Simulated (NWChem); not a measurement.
**Single-point calculation of CH4AlCl**

CH4AlCl, computed with B97-D/def2-SVPD, RKS, dispersion own D2 (NWChem 7.3.0).

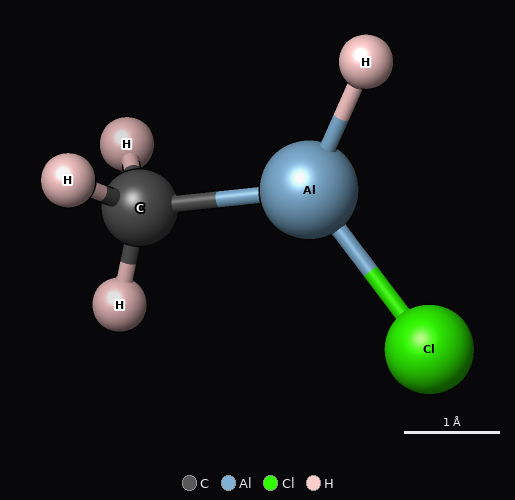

Fig. 1: The input geometry (ball-and-stick view, seen at a tilt). Sticks mark near contacts. Bond lengths as drawn: Al–C 1.94 Å, Al–Cl 2.10 Å, Al–H 1.58 Å and C–H 1.09 to 1.10 Å.

### The input
```
start ch4alcl
memory total 2200 mb

geometry units atomic noautosym nocenter noautoz
 C     -1.36237915     1.00667600    -0.52715800
 Al     1.60316806    -0.93917499     0.38576869
 Cl     1.29816626    -3.77640979     3.15667411
 H     -1.03470064     3.02358070    -0.20004641
 H     -3.03705444     0.44486043     0.53713575
 H     -1.77792993     0.80031791    -2.54349577
 H      4.31076765    -0.55990695    -0.80891616
end

basis "ao basis" spherical bse
 * library def2-SVPD
end

dft
 xc becke97-d
 grid fine
 convergence energy 1e-08
 maxiter 100
 mulliken
 print low
end

task dft energy
```

Hardware: 1 thread of AMD EPYC (Zen 4), 16 GiB of memory available, shared host.

Launched with:
```bash
nwchem ch4alcl.nw > ch4alcl.out
```

### Output
```
Northwest Computational Chemistry Package (NWChem) 7.3.0
             --------------------------------------------------------

           Job information
           ---------------

    nwchem branch   = 7.3.0
    use scalapack   = T
    input           = ch4alcl.nw
    prefix          = ch4alcl.
    data base       = ./ch4alcl.db
    status          = startup
    nproc           =        1

           Memory information
           ------------------

    heap     =     72089596 doubles =      550.0 Mbytes
    stack    =     72089601 doubles =      550.0 Mbytes
    global   =    144179200 doubles =     1100.0 Mbytes (distinct from heap & stack)
    total    =    288358397 doubles =     2200.0 Mbytes
    verify   = yes
    hardfail = no

           Directory information
           ---------------------

  0 permanent = .
  0 scratch   = .

                                NWChem Input Module
                                -------------------

                             Geometry "geometry" -> ""
                             -------------------------

 Output coordinates in a.u. (scale by  1.000000000 to convert to a.u.)

  No.       Tag          Charge          X              Y              Z
 ---- ---------------- ---------- -------------- -------------- --------------
    1 C                    6.0000    -1.36237915     1.00667600    -0.52715800
    2 Al                  13.0000     1.60316806    -0.93917499     0.38576869
    3 Cl                  17.0000     1.29816626    -3.77640979     3.15667411
    4 H                    1.0000    -1.03470064     3.02358070    -0.20004641
    5 H                    1.0000    -3.03705444     0.44486043     0.53713575
    6 H                    1.0000    -1.77792993     0.80031791    -2.54349577
    7 H                    1.0000     4.31076765    -0.55990695    -0.80891616

      Atomic Mass
      -----------

      C                 12.000000
      Al                26.981540
      Cl                34.968850
      H                  1.007825

 Effective nuclear repulsion energy (a.u.)     125.5783192705

            Nuclear Dipole moment (a.u.)
            ----------------------------
        X                 Y               Z
 ---------------- ---------------- ----------------
    33.1968189400   -66.6593332100    52.5001822500

            XYZ format geometry
            -------------------
     7
 geometry
 C                    -0.72094005     0.53271004    -0.27896002
 Al                    0.84836006    -0.49699004     0.20414001
 Cl                    0.68696005    -1.99839014     1.67044012
 H                    -0.54754004     1.60001012    -0.10586001
 H                    -1.60714011     0.23541002     0.28424002
 H                    -0.94084007     0.42351003    -1.34596009
 H                     2.28116017    -0.29629002    -0.42806003

 ==============================================================================
                                internuclear distances
 ------------------------------------------------------------------------------
       center one      |      center two      | atomic units |       a.u.
 ------------------------------------------------------------------------------
    2 Al               |   1 C                |     3.66255  |     3.66255
    3 Cl               |   2 Al               |     3.97754  |     3.97754
    4 H                |   1 C                |     2.06937  |     2.06937
    5 H                |   1 C                |     2.06225  |     2.06225
    6 H                |   1 C                |     2.06903  |     2.06903
    7 H                |   2 Al               |     2.98366  |     2.98366
 ------------------------------------------------------------------------------
                         number of included internuclear distances:          6
 ==============================================================================

 ==============================================================================
                                 internuclear angles
 ------------------------------------------------------------------------------
        center 1       |       center 2       |       center 3       |  degrees
 ------------------------------------------------------------------------------
    2 Al               |   1 C                |   4 H                |   110.50
    2 Al               |   1 C                |   5 H                |   112.59
    2 Al               |   1 C                |   6 H                |   110.64
    4 H                |   1 C                |   5 H                |   108.21
    4 H                |   1 C                |   6 H                |   106.44
    5 H                |   1 C                |   6 H                |   108.22
    1 C                |   2 Al               |   3 Cl               |   119.38
    1 C                |   2 Al               |   7 H                |   124.57
    3 Cl               |   2 Al               |   7 H                |   116.05
 ------------------------------------------------------------------------------
                            number of included internuclear angles:          9
 ==============================================================================

 Summary of "ao basis" -> "" (spherical)
 ------------------------------------------------------------------------------
       Tag                 Description            Shells   Functions and Types
 ---------------- ------------------------------  ------  ---------------------
 *                         def2-SVPD                  on all atoms

                                 NWChem DFT Module
                                 -----------------

                      Basis "ao basis" -> "ao basis" (spherical)
                      -----
  [basis functions not shown]

 Summary of "ao basis" -> "ao basis" (spherical)
 ------------------------------------------------------------------------------
       Tag                 Description            Shells   Functions and Types
 ---------------- ------------------------------  ------  ---------------------
 C                         def2-SVPD                 8       20   4s2p2d
 Al                        def2-SVPD                10       24   5s3p2d
 Cl                        def2-SVPD                11       27   5s4p2d
 H                         def2-SVPD                 4        8   2s2p

  Caching 1-el integrals
   Time after variat. SCF:      0.2

     ---------------------------------------------
      Total Density - Mulliken Population Analysis
     ---------------------------------------------

    Atom       Charge   Shell Charges
 -----------   ------   -------------------------------------------------------
    1 C    6     6.59   1.99  1.00 -0.07  0.03  2.17  1.44  0.01  0.02
    2 Al  13    11.71   2.00  1.99  0.92 -0.05  0.03  5.93  0.56  0.16  0.14  0.03
    3 Cl  17    17.80   2.00  1.99  1.25  0.69  0.08  5.94  2.20  3.36  0.26  0.01  0.02
    4 H    1     0.89   0.66  0.13  0.03  0.08
    5 H    1     0.94   0.66  0.17  0.03  0.09
    6 H    1     0.89   0.66  0.13  0.03  0.08
    7 H    1     1.17   0.70  0.47  0.01 -0.00
   Time prior to 1st pass:      0.2

           Memory utilization after 1st SCF pass:
           Heap Space remaining (MW):       36.63            36626308
          Stack Space remaining (MW):       72.09            72088860

   convergence    iter        energy       DeltaE   RMS-Dens  Diis-err    time
 ---------------- ----- ----------------- --------- --------- ---------  ------
 d= 0,ls=0.0,diis     1   -742.9263494720 -8.69D+02  1.01D-02  2.65D-01     1.7
 d= 0,ls=0.0,diis     2   -742.9267833267 -4.34D-04  5.60D-03  1.87D-01     3.0
 d= 0,ls=0.0,diis     3   -742.9521871050 -2.54D-02  1.66D-03  3.34D-02     4.4
 d= 0,ls=0.0,diis     4   -742.9572955088 -5.11D-03  2.54D-04  2.41D-04     5.7
 d= 0,ls=0.0,diis     5   -742.9573335866 -3.81D-05  5.83D-05  3.78D-05     7.1
  Resetting Diis
 d= 0,ls=0.0,diis     6   -742.9573385291 -4.94D-06  2.12D-05  3.62D-06     8.5
 d= 0,ls=0.0,diis     7   -742.9573390161 -4.87D-07  1.42D-05  3.27D-07     9.8
 d= 0,ls=0.0,diis     8   -742.9573389439  7.22D-08  8.22D-06  8.31D-07    11.2
 d= 0,ls=0.0,diis     9   -742.9573390686 -1.25D-07  7.28D-07  4.77D-09    12.6
 d= 0,ls=0.0,diis    10   -742.9573390693 -6.64D-10  2.01D-07  3.55D-10    14.0

         Total DFT energy =     -742.957339069271
      One electron energy =    -1276.157325031262
           Coulomb energy =      461.471363503056
    Exchange-Corr. energy =      -53.845067157862
 Nuclear repulsion energy =      125.578319270530

    Dispersion correction =       -0.004629653734

 Numeric. integr. density =       39.999999748172

     Total iterative time =     13.8s

     ---------------------------------------------
      Total Density - Mulliken Population Analysis
     ---------------------------------------------

    Atom       Charge   Shell Charges
 -----------   ------   -------------------------------------------------------
    1 C    6     5.99   1.98  0.93 -0.16  0.06  2.13  1.02  0.01 -0.00
    2 Al  13    12.00   2.00  1.98  1.04 -0.22  0.04  5.93  0.79  0.22  0.19  0.03
    3 Cl  17    17.70   2.00  1.98  1.29  0.65  0.13  5.93  2.18  3.16  0.33  0.01  0.02
    4 H    1     1.06   0.75  0.18  0.03  0.10
    5 H    1     1.11   0.75  0.22  0.03  0.11
    6 H    1     1.06   0.75  0.18  0.03  0.10
    7 H    1     1.09   0.74  0.35  0.01 -0.01

     -------------------------------------------
      Total Density - Lowdin Population Analysis
     -------------------------------------------

    Atom       Charge   Shell Charges
 -----------   ------   -------------------------------------------------------
    1 C    6     6.01   1.96  0.49  0.22  0.12  1.85  1.16  0.04  0.18
    2 Al  13    12.39   2.00  1.91  0.39  0.17  0.11  5.81  0.85  0.49  0.31  0.35
    3 Cl  17    17.15   2.00  1.96  1.00  0.64  0.15  5.82  2.27  2.80  0.39  0.01  0.09
    4 H    1     1.10   0.57  0.18  0.06  0.28
    5 H    1     1.10   0.57  0.18  0.06  0.28
    6 H    1     1.10   0.57  0.18  0.06  0.28
    7 H    1     1.15   0.62  0.42  0.01  0.10

 Task  times  cpu:       14.0s     wall:       14.0s
 Total times  cpu:       14.0s     wall:       14.0s
```

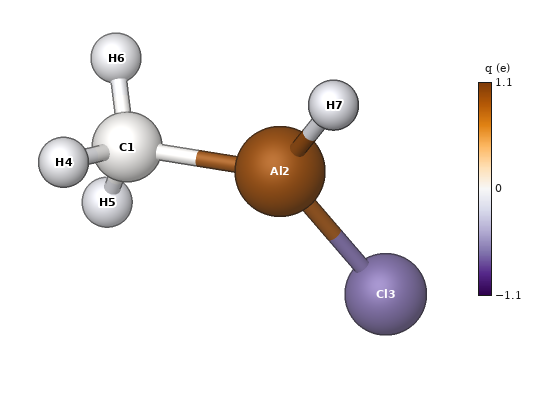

Fig. 2: Mulliken charges, as the colour of each atom (ball-and-stick view, seen at a tilt; atoms are numbered from 1 in the order of the input). By element: C +0.01, Al +1.00, Cl −0.70 and H −0.11 to −0.06 e.

### Results in brief

| quantity | value |
| --- | --- |
| outcome | converged |
| total energy | −742.957339 hartree |
| dispersion energy | −0.004630 hartree |
| wall time | 15 s |
| peak memory | 0.12 GiB |
